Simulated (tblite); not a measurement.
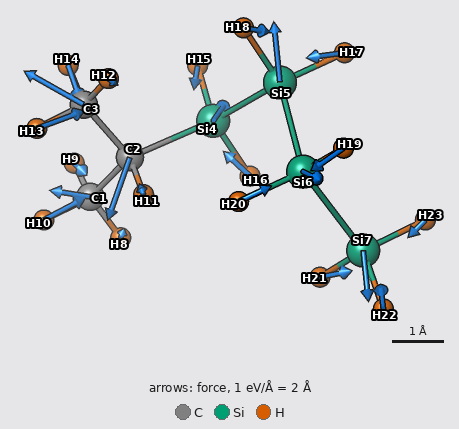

Starting geometry of C3H16Si4 with the computed forces as blue arrows. The picture is a ball-and-stick view, seen at a tilt.

The calculation used GFN2-xTB geometry optimisation, gas phase in tblite. 

Q: What follows when this structure is relaxed?

A: It isn't relaxed: the largest force vector, on C3, is 0.69 eV/Å. The final displacements have little in common with the starting forces (cosine between the two patterns 0.09). The largest move after the best rigid fit is that of H16, 0.98 Å. By element the largest moves are H 0.98 Å, C 0.64 Å, Si 0.56 Å. Some distances before and after: Si5–Si6 2.282 → 2.329 Å, Si7–H22 1.490 → 1.465 Å, Si6–H19 1.497 → 1.472 Å, Si4–Si5 2.295 → 2.316 Å. Bond angles that change, for instance: Si5–Si6–Si7 107.5° → 114.7°, Si4–Si5–Si6 108.7° → 114.8°, H19–Si6–H20 107.3° → 102.4°. Among other motions, groups turn about Si4–Si5 by about 30°. After 218 geometry steps the energy has fallen by 18.8 kJ/mol.

Cost: the GFN2-xTB geometry optimisation behind this (23 atoms in its input) took 4.2 s on one thread of Arm Neoverse N1, with a peak memory of 0.19 GiB. The host was shared with other jobs.
